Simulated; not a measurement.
# Amorphous Ge₂Sb₂Te₅ at different densities

Eight cells of 72 atoms were melted with the machine-learned potential MACE-MP-0b2 and cooled within 4 ps, then relaxed with PBE+D3(BJ) at fixed density. Neighbours are counted within 3.3 Å of Ge in all cells; bars show the error that counting so few atoms brings.

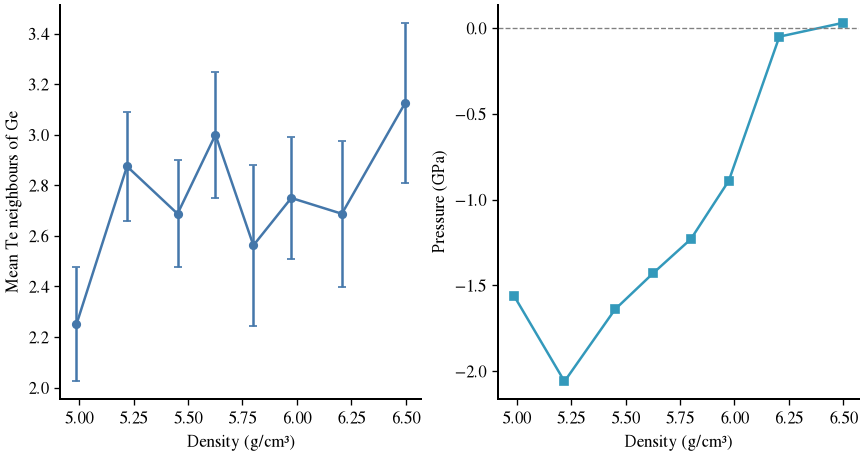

The mean number of Te neighbours of a Ge atom stays between 2.25 and 3.12. PBE+D3(BJ) finds no pressure at about 6.39 g/cm³, the density at which such a cell would rest; so small a cell, quenched this fast, needn't agree with the real solid.

Values given without a source come from calculations.

What the underlying runs cost (relaxation of atoms, PBE+D3(BJ), Ge2Sb2Te5, 72 atoms, k-mesh 1×1×1, cutoff 420 eV), on shared hosts:

| hardware | runs | wall time |
| --- | --- | --- |
| 4 threads of Arm Neoverse V2 | 3 | 11 to 20 min each |
| 8 threads of Arm Neoverse V2 | 1 | 6.9 min |
| 4 threads of Arm Neoverse V1 | 3 | 9.1 to 25 min each |
| 4 threads of Intel Xeon 6975P-C (Granite Rapids) | 1 | 5.8 min |
